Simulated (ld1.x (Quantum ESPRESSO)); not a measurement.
# Technetium: generating and testing an ultrasoft potential

Aim: build the potential from the settings below, then test how well it stands in for the atom: other configurations, scattering, ghost states and the plane-wave cutoff that it needs.

The numbers are computed with ld1.x (Quantum ESPRESSO) 7.5 (PBE, scalar-relativistic, spin-unpolarised reference atom).

## (1) The design

The settings as typed:

```
element                 : technetium (Tc, Z = 43)
type                    : ultrasoft
frozen core             : [Ar] 3d10
valence charge          : 15
reference configuration : 4s2 4p6 4d5 5s2 5p0
partial waves           : 4s (bound): rcut 1.40, rcutus 1.55 bohr; 5s (bound): rcut 1.40, rcutus 1.55 bohr; 4p (bound): rcut 1.55, rcutus 1.80 bohr; 5p (bound, empty): rcut 1.55, rcutus 1.80 bohr; 4d (bound): rcut 1.90, rcutus 2.05 bohr; 4d channel at -0.05 Ry: rcut 1.90, rcutus 2.05 bohr
local potential         : all-electron potential smoothed inside 1.80 bohr (lloc = -1)
core correction         : not asked for
augmentation charge     : PSQ, inside the norm-conserving radii
```

An earlier all-electron run gives the scale for the radii.

All-electron outer shells of the reference configuration (PBE, scalar-relativistic, ld1.x):

```json
{"shell": "3p", "level (eV)": "-415.98", "outermost node (bohr)": "0.16", "outermost maximum (bohr)": "0.36"}
{"shell": "3d", "level (eV)": "-249.88", "outermost node (bohr)": "–", "outermost maximum (bohr)": "0.31"}
{"shell": "4s", "level (eV)": "-73.38", "outermost node (bohr)": "0.50", "outermost maximum (bohr)": "0.95"}
{"shell": "4p", "level (eV)": "-45.34", "outermost node (bohr)": "0.51", "outermost maximum (bohr)": "1.03"}
{"shell": "4d", "level (eV)": "-6.66", "outermost node (bohr)": "0.50", "outermost maximum (bohr)": "1.27"}
{"shell": "5s", "level (eV)": "-5.04", "outermost node (bohr)": "1.28", "outermost maximum (bohr)": "2.72"}
{"shell": "5p", "level (eV)": "-1.40", "outermost node (bohr)": "1.45", "outermost maximum (bohr)": "3.67"}
```

## (2) Generation

Tc.in

```
 &input
   title='Tc', zed=43., rel=1, dft='PBE', iswitch=3,
   config='[Kr] 4d5 5s2 5p0',
   nld=3, rlderiv=2.25, eminld=-7.0, emaxld=5.0, deld=0.02
 /
 &inputp
   pseudotype=3, tm=.true., lloc=-1, rcloc=1.80,
   nlcc=.false.,
   which_augfun='PSQ', rmatch_augfun_nc=.true.,
   file_pseudopw='Tc.UPF', file_wfcaegen='ae.wfc', file_wfcncgen='nc.wfc', file_beta='beta', file_chi='chi', file_wfcusgen='us.wfc'
 /
6
4S  1  0   2.00   0.00  1.40  1.55  0.0
5S  2  0   2.00   0.00  1.40  1.55  0.0
4P  2  1   6.00   0.00  1.55  1.80  0.0
5P  3  1   0.00   0.00  1.55  1.80  0.0
4D  3  2   5.00   0.00  1.90  2.05  0.0
4D  3  2   0.00  -0.05  1.90  2.05  0.0
 &test
   configts(1)='4s2 4p6 4d5 5s2 5p0'
 /
```

On the command line:

```
$ ld1.x < Tc.in > Tc.out
```

What the program wrote to Tc.out (without the banner and most projector matrices):

```text
     Program LD1 v.7.5
     --------------------------- All-electron run ----------------------------

     Tc
     scalar relativistic calculation

     atomic number is 43.00
     dft =PBE   lsd =0 sic =0 latt =0  beta=0.20 tr2=1.0E-14
     Exchange-correlation= PBE
                           (   1   4   3   4   0   0   0)
     mesh =1231 r(mesh) = 100.86670 a.u. xmin = -7.00 dx = 0.01250
     1 Ry =  13.60569312 eV, c = 137.03599908

     n l     nl                  e(Ry)          e(Ha)          e(eV)
     1 0     1S 1( 2.00)     -1533.8247      -766.9124    -20868.7484
     2 0     2S 1( 2.00)      -218.8342      -109.4171     -2977.3903
     2 1     2P 1( 6.00)      -195.8504       -97.9252     -2664.6804
     3 0     3S 1( 2.00)       -38.1192       -19.0596      -518.6378
     3 1     3P 1( 6.00)       -30.5742       -15.2871      -415.9830
     4 0     4S 1( 2.00)        -5.3933        -2.6966       -73.3789
     4 1     4P 1( 6.00)        -3.3326        -1.6663       -45.3425
     3 2     3D 1(10.00)       -18.3662        -9.1831      -249.8853
     4 2     4D 1( 5.00)        -0.4896        -0.2448        -6.6620
     5 0     5S 1( 2.00)        -0.3706        -0.1853        -5.0429
     5 1     5P 1( 0.00)        -0.1029        -0.0514        -1.3994

     final scf error:  3.4E-15 reached in  30 iterations

     Etot =   -8571.189731 Ry,   -4285.594865 Ha, -116616.977176 eV

     Ekin =    8850.475970 Ry,    4425.237985 Ha,  120416.860039 eV
     Encl =  -20656.530526 Ry,  -10328.265263 Ha, -281046.415320 eV
     Eh   =    3491.280887 Ry,    1745.640443 Ha,   47501.296354 eV
     Exc  =    -256.416062 Ry,    -128.208031 Ha,   -3488.718250 eV

     normalization and overlap integrals

     s(1S/1S) =  1.000000  <r> =   0.0343  <r2> =    0.0016  r(max) =   0.0224
     s(2S/2S) =  1.000000  <r> =   0.1496  <r2> =    0.0264  r(max) =   0.1257
     s(2P/2P) =  1.000000  <r> =   0.1304  <r2> =    0.0208  r(max) =   0.1004
     s(3S/3S) =  1.000000  <r> =   0.4154  <r2> =    0.1976  r(max) =   0.3730
     s(3P/3P) =  1.000000  <r> =   0.4163  <r2> =    0.2016  r(max) =   0.3638
     s(4S/4S) =  1.000000  <r> =   1.0575  <r2> =    1.2673  r(max) =   0.9525
     s(4P/4P) =  1.000000  <r> =   1.1723  <r2> =    1.5755  r(max) =   1.0266
     s(3D/3D) =  1.000000  <r> =   0.3990  <r2> =    0.1910  r(max) =   0.3131
     s(4D/4D) =  1.000000  <r> =   1.7230  <r2> =    3.6611  r(max) =   1.2697
     s(5S/5S) =  1.000000  <r> =   3.3005  <r2> =   12.5253  r(max) =   2.7218
     s(5P/5P) =  1.000000  <r> =   4.7768  <r2> =   26.9781  r(max) =   3.6741

     ------------------------ End of All-electron run ------------------------

     --------------------- Generating US pseudopotential ---------------------

      Generating local potential from pseudized AE potential:
      Matching radius rcloc =   1.8000

      Local pseudo, rcloc= 1.802 Estimated cut-off energy=     7.74 Ry
      Wfc-us  4S rcutus= 1.551  Estimated cut-off energy=    22.28 Ry
      Wfc-us  5S rcutus= 1.551  Estimated cut-off energy=    43.54 Ry
      Wfc-us  4P rcutus= 1.802  Estimated cut-off energy=    26.11 Ry
      Wfc-us  5P rcutus= 1.802  Estimated cut-off energy=    47.83 Ry
      Wfc-us  4D rcutus= 2.042  Estimated cut-off energy=    27.82 Ry
      Wfc-us  4D rcutus= 2.042  Estimated cut-off energy=    30.31 Ry

     Q pseudized with Bessel functions
     Expected ecutrho=     143.2676 due to l1=  1   l2=  2

     ------------------- End of pseudopotential generation -------------------

     [... the all-electron block is printed once more ...]


     Computing logarithmic derivative in   2.24245
     Computing logarithmic derivative in   2.24245
     Computing the partial wave expansion
     R is outside the sphere for l=    0 j= 0.00
     R is outside the sphere for l=    0 j= 0.00
     R is outside the sphere for l=    1 j= 0.00
     R is outside the sphere for l=    1 j= 0.00
     R is outside the sphere for l=    2 j= 0.00
     R is outside the sphere for l=    2 j= 0.00

     ---------------------- Testing the pseudopotential ----------------------

     Tc
     scalar relativistic calculation

     atomic number is 43.00   valence charge is 15.00
     dft =PBE   lsd =0 sic =0 latt =0  beta=0.20 tr2=1.0E-14
     mesh =1231 r(mesh) = 100.86670 xmin = -7.00 dx = 0.01250

     n l     nl             e AE (Ry)        e PS (Ry)    De AE-PS (Ry)
     1 0     4S   1( 2.00)       -5.39325       -5.39318       -0.00007
     2 1     4P   1( 6.00)       -3.33261       -3.33255       -0.00006
     3 2     4D   1( 5.00)       -0.48964       -0.48961       -0.00004
     2 0     5S   1( 2.00)       -0.37064       -0.37063       -0.00001
     3 1     5P   1( 0.00)       -0.10285       -0.10285       -0.00001

     eps = 7.8E-17  iter =  6

     Etot =   -8571.189731 Ry,   -4285.594865 Ha, -116616.977176 eV
     Etotps =  -168.222251 Ry,     -84.111125 Ha,   -2288.780317 eV

     Ekin =      48.887887 Ry,      24.443944 Ha,     665.153593 eV
     Encl =    -347.597554 Ry,    -173.798777 Ha,   -4729.305644 eV
     Ehrt =     139.649721 Ry,      69.824860 Ha,    1900.031247 eV
     Ecxc =     -17.858375 Ry,      -8.929188 Ha,    -242.975572 eV
     Epseu=       8.696070 Ry,       4.348035 Ha,     118.316059 eV

     ---------------------- End of pseudopotential test ----------------------
```

Run time: 1.6 s. Hardware: 1 thread of Neoverse-V2, shared host. (Generation and the later configuration tests together.)

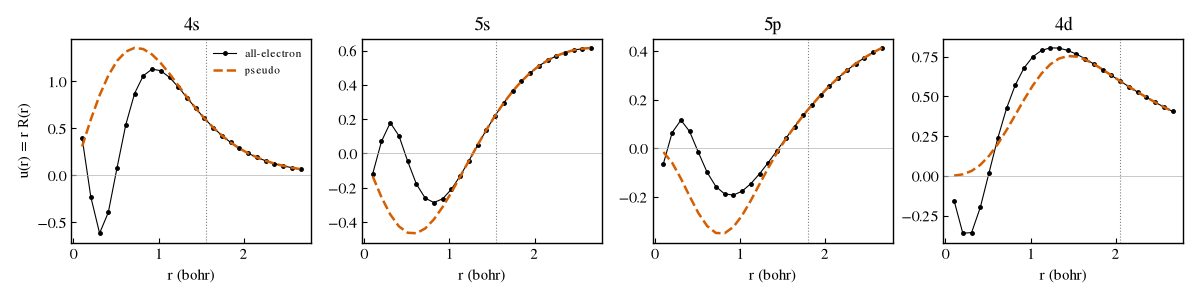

All-electron and pseudo partial waves (4s, 5s, 5p, 4d), with the matching radii dotted. The curves join 26 sampled radii, too few to resolve the innermost nodes.

(Continued in part 2 of 2.)
